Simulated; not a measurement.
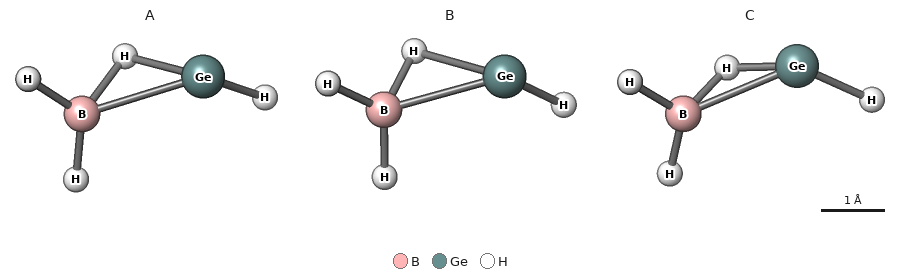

3 geometries from one relaxation of BGeH4 (multiplicity 2), in shuffled order. The picture is a ball-and-stick view, seen at a tilt.

Level of theory: UKS PBE-D4/def2-SVP. Settings: force threshold 0.03 eV/Å; at most 250 steps.

Order the frames from highest to lowest energy.

Answer. C, A, B. They are steps 0, 2, 6, at +68.7 kcal/mol, +2.98 kcal/mol relative to the last. The largest move after the best rigid fit is that of an H atom, 0.44 Å. Largest moves by element: H 0.44 Å, Ge 0.37 Å, B 0.07 Å. Near-neighbour distances that change, for instance: Ge–H 1.250 → 1.895 Å, B–H 1.150 → 1.321 Å, B–Ge 1.973 → 2.036 Å, Ge–H 1.536 → 1.597 Å. Bond angles that change, for instance: B–H–Ge 110.5° → 76.2°, Ge–B–H 36.4° → 64.7°, H–Ge–H 117.2° → 93.1°. After 6 geometry steps the energy has fallen by 68.7 kcal/mol. Largest force component: 8.2 eV/Å at the start, 0.023 eV/Å at the end. Cost: 16 s on 2 threads of Intel Xeon @ 2.50GHz (shared host).
